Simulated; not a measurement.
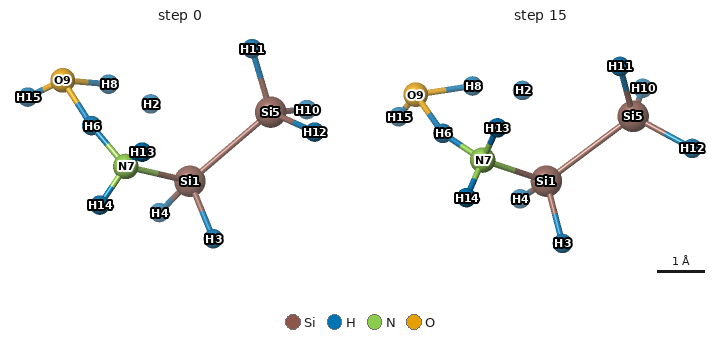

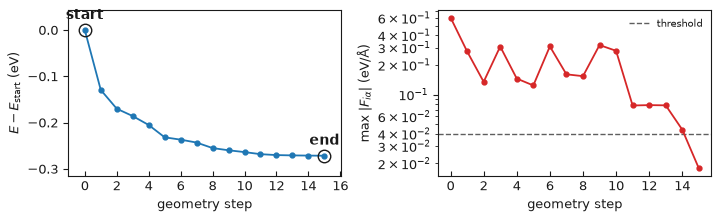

First and last geometry of a constrained relaxation of Si2NH11O, with the history of the run. The picture is a ball-and-stick view, seen at a tilt.

The reaction that was planned forms Si1–N7, H6–O9, H2–H8 and breaks Si1–H2, H6–N7, H8–O9 (atoms numbered from 1 in input order).

Method: RKS PBE0-D4/def2-SVP.

Input
```yaml
crystal:
  periodic: [false, false, false]
  atoms:
    - {symbol: Si, position_ang: [-0.486600, -0.950100, -0.302900]}
    - {symbol: H, position_ang: [-0.146900, 0.066900, 1.535100]}
    - {symbol: H, position_ang: [-0.643600, -1.738900, -1.581300]}
    - {symbol: H, position_ang: [-0.207500, -2.074500, 0.587000]}
    - {symbol: Si, position_ang: [-2.127900, 0.647400, -0.471500]}
    - {symbol: H, position_ang: [1.691200, 0.281100, 0.210600]}
    - {symbol: N, position_ang: [1.193100, -0.288700, -0.735500]}
    - {symbol: H, position_ang: [0.812100, 0.536800, 1.671000]}
    - {symbol: O, position_ang: [2.005400, 0.860400, 1.342600]}
    - {symbol: H, position_ang: [-3.279100, 0.258000, 0.345700]}
    - {symbol: H, position_ang: [-1.715500, 1.998400, -0.079900]}
    - {symbol: H, position_ang: [-2.635300, 0.766800, -1.849200]}
    - {symbol: H, position_ang: [1.143700, 0.387100, -1.487000]}
    - {symbol: H, position_ang: [1.822100, -1.025300, -1.028500]}
    - {symbol: H, position_ang: [2.575000, 0.274700, 1.843800]}
basis:
  gaussian: {orbitals: def2-SVP}
hamiltonian: {xc: pbe0, dispersion: d4}
relax: {f_tol: 0.04, max_steps: 150, escape_saddle: false, constraints: [{distance: [0, 6]}, {distance: [5, 8]}, {distance: [1, 7]}, {distance: [0, 1]}, {distance: [5, 6]}, {distance: [7, 8]}]}
```

Launched with:
```bash
dft run in.yaml --threads 8 --pin off --events-out ev --progress --plain --max-ram 19148MiB
```

**Did the run converge, and what did it change?**

It converged. H12 moves most after the best rigid fit: 0.84 Å. By element the largest moves are H 0.84 Å, O 0.48 Å, N 0.19 Å, Si 0.17 Å. Near-neighbour distances that change, for instance: Si5–H11 1.466 → 1.498 Å, Si1–Si5 2.297 → 2.327 Å, Si1–H4 1.461 → 1.490 Å, N7–H13 1.012 → 1.022 Å. Among the angles between lasting bonds that change: H4–Si1–Si5 135.8° → 118.4°, Si1–Si5–H11 114.9° → 107.0°, H3–Si1–Si5 103.1° → 109.6°. Among other motions, groups turn about Si1–N7 by about 30°, Si1–Si5 by about 30°. The energy falls by 0.271 eV in 15 geometry steps. The largest force component left free by the constraints goes from 0.61 to 0.018 eV/Å. The run took 17 s on 8 threads of Arm Neoverse V2, with other jobs on the host.

```tsv
step	E − E(0), eV	largest force component, eV/Å
0	0.0000	0.6065
1	-0.1293	0.2747
2	-0.1698	0.1349
3	-0.1858	0.3081
4	-0.2050	0.1456
5	-0.2317	0.1239
6	-0.2367	0.3088
7	-0.2430	0.1608
8	-0.2549	0.1540
9	-0.2597	0.3186
10	-0.2636	0.2786
11	-0.2681	0.0776
12	-0.2701	0.0783
13	-0.2707	0.0778
14	-0.2711	0.0441
15	-0.2715	0.0179
```
